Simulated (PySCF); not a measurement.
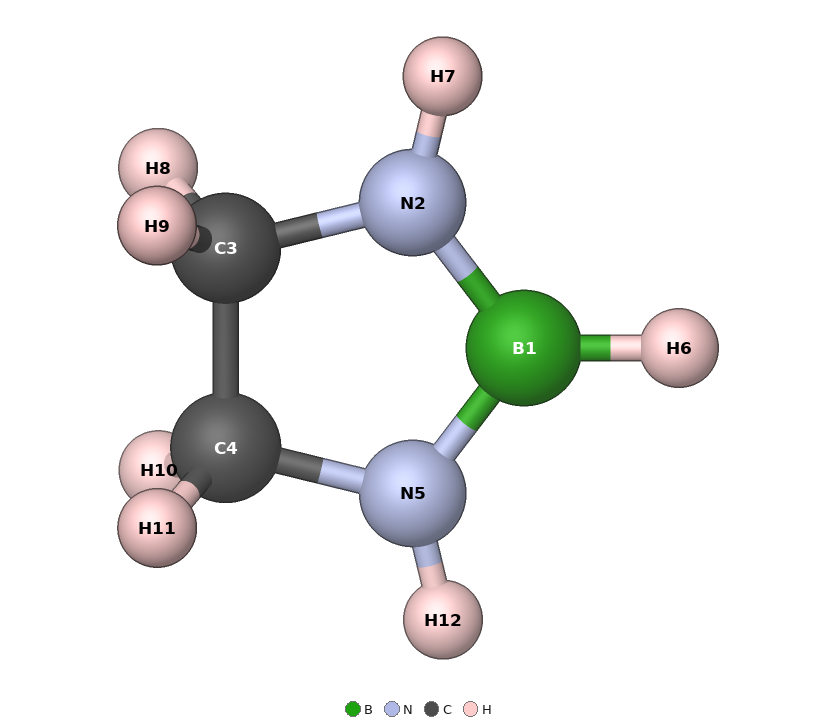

The geometry was computed by an optimisation with GFN2-xTB. No frequency run is at hand to confirm it as a minimum. Level of theory: B3LYP/pcJ-1 indirect spin-spin coupling, non-relativistic, gas phase (PySCF 2.14.0). Isotopes: 11B, 13C, 1H, 15N.

Give the spin–spin coupling constants of these pairs, with the number of bonds between them: B1/N5, B1/N2, N2/N5, N5/H6, B1/H11.

```
   pair  bonds apart  J (Hz)
 B1, N5            1   −32.5
 B1, N2            1   −32.5
 N2, N5            2     3.7
 N5, H6            2    −7.1
B1, H11            3     1.5
```

The geometry is semi-empirical. Around B such bond lengths and angles can be off by a tenth of an ångström or more and by several degrees, and values that hang on the shape move with them.

Time and hardware: the B3LYP/pcJ-1 indirect spin-spin coupling run behind this (12 atoms in its input) took 17 s on one thread (processor not recorded).
